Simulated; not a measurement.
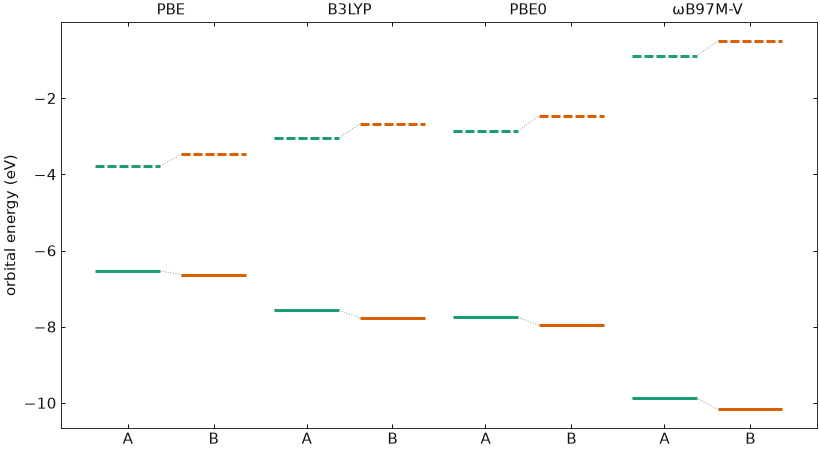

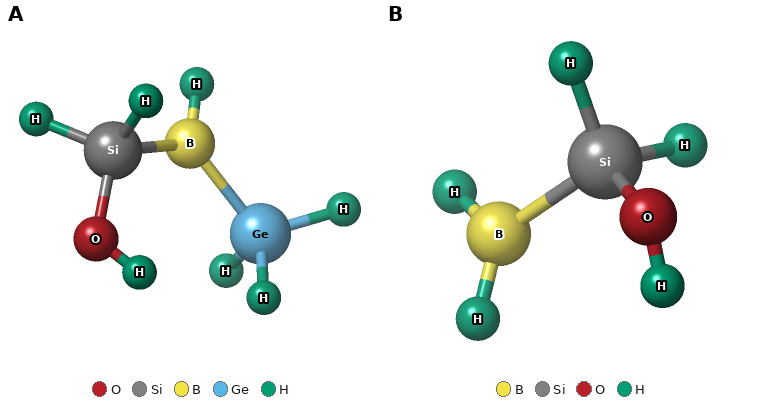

One change: A, BGeSiH₇O (SMILES O[SiH2][BH][GeH3]), becomes B, BSiH₅O (SMILES B[SiH2]O). GeH₃ on B is replaced by H. HOMO (solid) and LUMO (dashed) computed in def2-TZVPP at PBE0-D4/def2-TZVP geometries, both minima by their frequencies, gas phase.

What does the change do to HOMO and LUMO?

PBE: the HOMO falls by 0.10 eV, the LUMO rises by 0.32 eV, and the separation goes from 2.74 to 3.16 eV. B3LYP: the HOMO falls by 0.21 eV, the LUMO rises by 0.36 eV, and the separation goes from 4.53 to 5.10 eV. PBE0: the HOMO falls by 0.21 eV, the LUMO rises by 0.40 eV, and the separation goes from 4.89 to 5.50 eV. ωB97M-V: the HOMO falls by 0.30 eV, the LUMO rises by 0.40 eV, and the separation goes from 8.98 to 9.67 eV.

Do the functionals agree on the effect?

They agree on the direction for both levels; the HOMO shift lies between −0.30 and −0.10 eV and the LUMO shift between 0.32 and 0.40 eV, while the separations themselves differ by up to 6.5 eV between functionals.

Note: one conformer of each flexible molecule.
